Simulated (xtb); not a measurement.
**Geometry relaxation, with input and output: CH5GaO2 (part 1 of 3)**

The run: geometry relaxation of CH5GaO2, SMILES C[O][GaH][OH]. Method and program: GFN2-xTB (xtb 6.7.1 later snapshot).

The geometry comes from this level: GFN2-xTB.

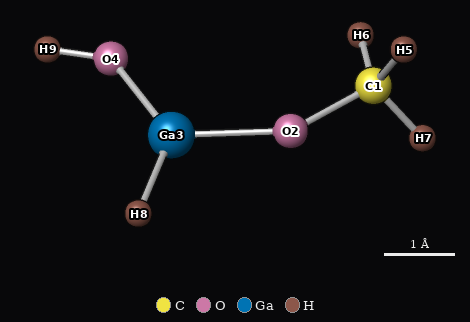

Figure 1. The input geometry (ball-and-stick view, seen at a tilt; atoms are numbered from 1 in the order of the input). Sticks mark near contacts. Bond lengths as drawn: C–H 1.09 Å, C–O 1.41 Å, Ga–H 1.50 Å, Ga–O 1.72 to 1.73 Å and H–O 0.95 Å.

Key numbers

- outcome: converged
- electrons treated: 24
- total energy: −14.069840 hartree
- dispersion energy: −0.003562 hartree
- basis functions: 27
- HOMO: −11.44 eV
- LUMO: −6.87 eV
- dipole moment: 1.43 D
- hardware: 1 thread of Arm Neoverse N1, 98 GiB of memory available, shared host
- peak memory: 0.072 GiB

The input (struc.xyz)
```
9
start
C     -0.147180     1.567140    -0.573930
O      0.203130     0.206460    -0.734400
Ga     0.281370    -1.340580     0.023140
O     -0.197910    -1.587240     1.664960
H      0.756630     2.180700    -0.629050
H     -0.640090     1.749980     0.384710
H     -0.826680     1.851590    -1.382140
H      0.818010    -2.294820    -1.009390
H     -0.247270    -2.333220     2.256100
```

Run as:
```bash
xtb --opt vtight --parallel 1 -- struc.xyz | tee xtb.out
```

The program's output
```
* xtb version 6.7.1
   ID    Z sym.   atoms
    1    6 C      1
    2    8 O      2, 4
    3   31 Ga     3
    4    1 H      5-9

           -------------------------------------------------
          |                Calculation Setup                |
           -------------------------------------------------

          program call               : xtb --opt vtight --parallel 1 -- struc.xyz
          coordinate file            : struc.xyz
          omp threads                :                     1

           -------------------------------------------------
          |                 G F N 2 - x T B                 |
           -------------------------------------------------

      * Hamiltonian:
        H0-scaling (s, p, d)           1.850000    2.230000    2.230000
        zeta-weighting                 0.500000
      * Dispersion:
        s8                             2.700000
        a1                             0.520000
        a2                             5.000000
        s9                             5.000000
      * Repulsion:
        kExp                           1.500000    1.000000
        rExp                           1.000000
      * Coulomb:
        alpha                          2.000000
        third order                    shell-resolved
        anisotropic                    true
        a3                             3.000000
        a5                             4.000000
        cn-shift                       1.200000
        cn-exp                         4.000000
        max-rad                        5.000000

          ...................................................
          :                      SETUP                      :
          :.................................................:
          :  # basis functions                  27          :
          :  # atomic orbitals                  26          :
          :  # shells                           14          :
          :  # electrons                        24          :
          :  max. iterations                   250          :
          :  Hamiltonian                  GFN2-xTB          :
          :  restarted?                      false          :
          :  GBSA solvation                  false          :
          :  PC potential                    false          :
          :  electronic temp.          300.0000000     K    :
          :  accuracy                    1.0000000          :
          :  -> integral cutoff          0.2500000E+02      :
          :  -> integral neglect         0.1000000E-07      :
          :  -> SCF convergence          0.1000000E-05 Eh   :
          :  -> wf. convergence          0.1000000E-03 e    :
          :  Broyden damping             0.4000000          :
          :  net charge                          0          :
          :  unpaired electrons                  0          :
          ...................................................

 iter      E             dE          RMSdq      gap      omega  full diag
   1    -14.1276004 -0.141276E+02  0.136E+01    4.87       0.0  T
   2    -14.1607219 -0.331214E-01  0.723E+00    4.65       1.0  T
   3    -14.1613308 -0.608985E-03  0.188E+00    4.49       1.0  T
   4    -14.1615787 -0.247810E-03  0.662E-01    4.56       1.0  T
   5    -14.1615908 -0.121014E-04  0.226E-01    4.56       1.0  T
   6    -14.1615963 -0.552675E-05  0.277E-02    4.58       1.2  T
   7    -14.1615968 -0.477700E-06  0.163E-02    4.58       2.0  T
   8    -14.1615968 -0.202691E-07  0.102E-02    4.58       3.3  T
   9    -14.1615968 -0.359629E-07  0.185E-03    4.58      18.0  T
  10    -14.1615968 -0.863327E-10  0.912E-04    4.58      36.6  T
  11    -14.1615968 -0.503457E-09  0.193E-04    4.58     172.7  T

   *** convergence criteria satisfied after 11 iterations ***

         #    Occupation            Energy/Eh            Energy/eV
      -------------------------------------------------------------
         1        2.0000           -0.6866183             -18.6838
       ...           ...                  ...                  ...
         6        2.0000           -0.5223303             -14.2133
         7        2.0000           -0.5196962             -14.1417
         8        2.0000           -0.4981792             -13.5561
         9        2.0000           -0.4743649             -12.9081
        10        2.0000           -0.4575031             -12.4493
        11        2.0000           -0.4208726             -11.4525
        12        2.0000           -0.4205401             -11.4435 (HOMO)
        13                         -0.2523710              -6.8674 (LUMO)
        14                         -0.1290977              -3.5129
        15                         -0.0375833              -1.0227
        16                          0.0146978               0.3999
        17                          0.0383293               1.0430
       ...                                ...                  ...
        26                          1.1942647              32.4976
      -------------------------------------------------------------
                  HL-Gap            0.1681691 Eh            4.5761 eV
             Fermi-level           -0.3364556 Eh           -9.1554 eV

 SCC (total)                   0 d,  0 h,  0 min,  0.006 sec
 SCC setup                      ...        0 min,  0.000 sec (  1.633%)
 Dispersion                     ...        0 min,  0.000 sec (  0.816%)
 classical contributions        ...        0 min,  0.000 sec (  0.166%)
 integral evaluation            ...        0 min,  0.001 sec ( 12.798%)
 iterations                     ...        0 min,  0.003 sec ( 57.299%)
 molecular gradient             ...        0 min,  0.001 sec ( 25.503%)
 printout                       ...        0 min,  0.000 sec (  1.536%)

         :::::::::::::::::::::::::::::::::::::::::::::::::::::
         ::                     SUMMARY                     ::
         :::::::::::::::::::::::::::::::::::::::::::::::::::::
         :: total energy             -14.069815067349 Eh    ::
         :: gradient norm              0.000801897249 Eh/a0 ::
         :: HOMO-LUMO gap              4.576112889146 eV    ::
         ::.................................................::
         :: SCC energy               -14.161594622630 Eh    ::
         :: -> isotropic ES            0.065898687740 Eh    ::
         :: -> anisotropic ES          0.002482109964 Eh    ::
         :: -> anisotropic XC          0.001469425382 Eh    ::
         :: -> dispersion             -0.003563587091 Eh    ::
         :: repulsion energy           0.091779555281 Eh    ::
         :: add. restraining           0.000000000000 Eh    ::
         :: total charge               0.000000000000 e     ::
         :::::::::::::::::::::::::::::::::::::::::::::::::::::

      -----------------------------------------------------------
     |                   =====================                   |
     |                        A N C O P T                        |
     |                   =====================                   |
     |               Approximate Normal Coordinate               |
     |                Rational Function Optimizer                |
      -----------------------------------------------------------

          ...................................................
          :                      SETUP                      :
          :.................................................:
          :   optimization level         verytight          :
          :   max. optcycles                   200          :
          :   ANC micro-cycles                  20          :
          :   degrees of freedom                21          :
          :.................................................:
          :   RF solver                   davidson          :
          :   write xtbopt.log                true          :
          :   linear?                        false          :
          :   energy convergence         0.1000000E-06 Eh   :
          :   grad. convergence          0.2000000E-03 Eh/α :
          :   maximum RF displ.          1.0000000          :
          :   Hlow (freq-cutoff)         0.1000000E-01      :
          :   Hmax (freq-cutoff)         5.0000000          :
          :   S6 in model hess.         20.0000000          :
          ...................................................

generating ANC from exact Hessian ...
Using Lindh-Hessian (1995)
 Shifting diagonal of input Hessian by    9.2096932896012975E-003
 Lowest  eigenvalues of input Hessian
    0.000000    0.000000    0.000000    0.000000    0.000000    0.000000
    0.010000    0.010909    0.018300    0.020719    0.035665    0.060258
    0.061150    0.094514    0.115569    0.121943    0.134491    0.193718
 Highest eigenvalues
    0.844264    0.981461    1.103811    1.142358    1.547319    1.744934

........................................................................
.............................. CYCLE    1 ..............................
........................................................................

 iter      E             dE          RMSdq      gap      omega  full diag
   1    -14.1615968 -0.141616E+02  0.183E-05    4.58       0.0  T
   2    -14.1615968 -0.436984E-12  0.109E-05    4.58    3054.3  T
   3    -14.1615968 -0.106581E-13  0.573E-06    4.58    5813.2  T
     SCC iter.                  ...        0 min,  0.001 sec
     gradient                   ...        0 min,  0.001 sec
 * total energy  :   -14.0698151 Eh     change       -0.1206502E-10 Eh
   gradient norm :     0.0008018 Eh/α   predicted     0.0000000E+00 (-100.00%)
   displ. norm   :     0.0221686 α      lambda       -0.3848149E-05
   maximum displ.:     0.0214319 α      in ANC's #1, #2, #6, ...

........................................................................
.............................. CYCLE    2 ..............................
........................................................................

 iter      E             dE          RMSdq      gap      omega  full diag
   1    -14.1618865 -0.141619E+02  0.876E-02    4.58       0.0  T
   2    -14.1618865 -0.338743E-07  0.537E-02    4.57       1.0  T
   3    -14.1618865 -0.164892E-08  0.216E-03    4.58      15.4  T
   4    -14.1618865 -0.134532E-08  0.953E-04    4.57      35.0  T
   5    -14.1618865 -0.226343E-10  0.206E-04    4.57     162.1  T
     SCC iter.                  ...        0 min,  0.001 sec
     gradient                   ...        0 min,  0.001 sec
 * total energy  :   -14.0698192 Eh     change       -0.4107920E-05 Eh
   gradient norm :     0.0003263 Eh/α   predicted    -0.1923285E-05 ( -53.18%)
   displ. norm   :     0.0273212 α      lambda       -0.2821327E-05
   maximum displ.:     0.0218846 α      in ANC's #1, #2, #6, ...

........................................................................
.............................. CYCLE    3 ..............................
........................................................................

 iter      E             dE          RMSdq      gap      omega  full diag
   1    -14.1619708 -0.141620E+02  0.852E-02    4.57       0.0  T
   2    -14.1619708 -0.377048E-07  0.523E-02    4.57       1.0  T
   3    -14.1619708 -0.156123E-08  0.144E-03    4.57      23.1  T
   4    -14.1619708 -0.494811E-09  0.633E-04    4.57      52.7  T
   5    -14.1619708 -0.263611E-11  0.143E-04    4.57     232.4  T
     SCC iter.                  ...        0 min,  0.001 sec
     gradient                   ...        0 min,  0.001 sec
 * total energy  :   -14.0698228 Eh     change       -0.3641415E-05 Eh
   gradient norm :     0.0004106 Eh/α   predicted    -0.1410276E-05 ( -61.27%)
   displ. norm   :     0.0590202 α      lambda       -0.4918781E-05
   maximum displ.:     0.0429453 α      in ANC's #1, #2, #6, ...

........................................................................
.............................. CYCLE    4 ..............................
........................................................................
```

Cost: the xtb run behind this (9 atoms in its input) needed 0.09 s on one thread of Arm Neoverse N1. The machine was shared with other jobs, which can slow a run.
